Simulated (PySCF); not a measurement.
C4H9NP2Si (SMILES N#CCC/P=P/C[SiH3])

```yaml
atoms:
  - { symbol: N, position_ang: [-2.7020, -2.2826, 1.3649] }
  - { symbol: C, position_ang: [-2.7237, -1.2151, 0.9558] }
  - { symbol: C, position_ang: [-2.7473, 0.1164, 0.4074] }
  - { symbol: C, position_ang: [-1.9729, 0.1650, -0.9121] }
  - { symbol: P, position_ang: [-0.1915, -0.4205, -0.8512] }
  - { symbol: P, position_ang: [0.3260, 0.0712, 1.0523] }
  - { symbol: C, position_ang: [2.0910, -0.4760, 1.0545] }
  - { symbol: Si, position_ang: [3.2625, 0.8158, 0.2704] }
  - { symbol: H, position_ang: [-2.3029, 0.8010, 1.1364] }
  - { symbol: H, position_ang: [-3.7897, 0.4082, 0.2425] }
  - { symbol: H, position_ang: [-1.9724, 1.1878, -1.3013] }
  - { symbol: H, position_ang: [-2.4739, -0.4635, -1.6552] }
  - { symbol: H, position_ang: [2.1845, -1.4269, 0.5311] }
  - { symbol: H, position_ang: [2.3720, -0.6401, 2.0964] }
  - { symbol: H, position_ang: [4.6325, 0.3332, 0.4462] }
  - { symbol: H, position_ang: [3.0800, 2.1007, 0.9494] }
  - { symbol: H, position_ang: [2.9210, 0.9374, -1.1479] }
```

Geometry: GFN2-xTB.

Level of theory: PySCF 2.14.0, wB97X-D/def2-SVPD, SCF density, gas phase.

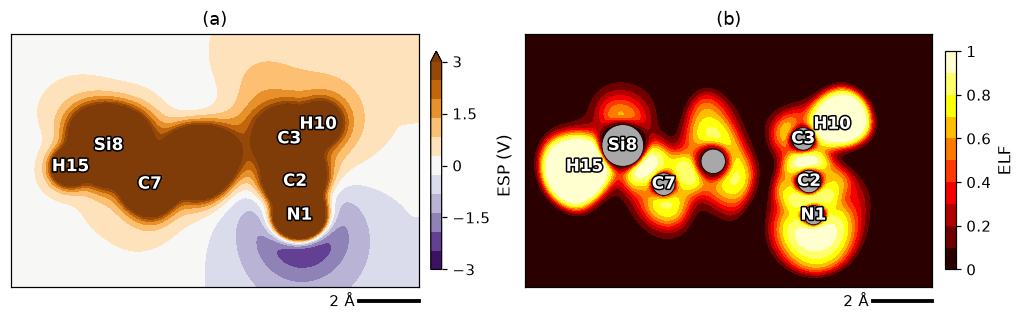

Figure 1. (a) molecular electrostatic potential; (b) ELF on the plane of atoms C2, C3 and H10. Grey discs cover the atomic cores in the ELF map.

> What does the map show?

The section cuts through N, C, Si and H sites. C–N (1.14 Å): the ELF peaks at about 0.90 between the atoms: a short, multiple covalent bond. C–C (1.44 Å): the ELF peaks at about 0.95 between the atoms: a covalent bond. C–Si (1.91 Å): the ELF peaks at about 0.95 between the atoms, as expected for a covalent bond. C–H (1.09 Å): the ELF climbs to about 1 towards the hydrogen, as it does in any bond to H; an ordinary covalent bond to hydrogen. The ELF also peaks beside N1, away from the bonds: lone-pair regions. In this plane, outside the dense part of the molecule, the potential is most negative (−2.3 V) near N1.

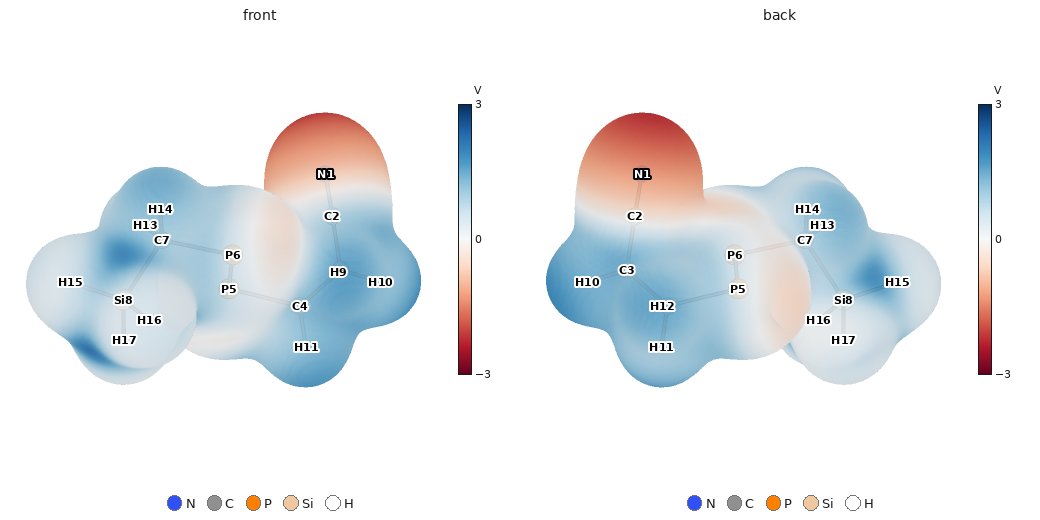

Figure 2. The molecular electrostatic potential painted on the density surface at 0.004 e/bohr³, seen from the front and from behind; red is negative and blue positive.

> Which sites attract a positive test charge, and which a negative one?

A positive charge is drawn to the negative regions and a negative charge to the positive ones. The most negative region (about −2.1 V) lies over N1, the most positive (about +2.0 V) over Si8. N1 is a likely acceptor of a hydrogen bond.

> What dipole moment does the calculation give?

Its dipole moment is 3.52 D.

Time and hardware: the TDDFT wB97X-D/def2-SVPD run behind this (17 atoms in its input) took 68 s of wall time on one thread of Arm Neoverse V1, with a peak memory of 1.1 GiB. The host was shared with other jobs, which can slow a run.
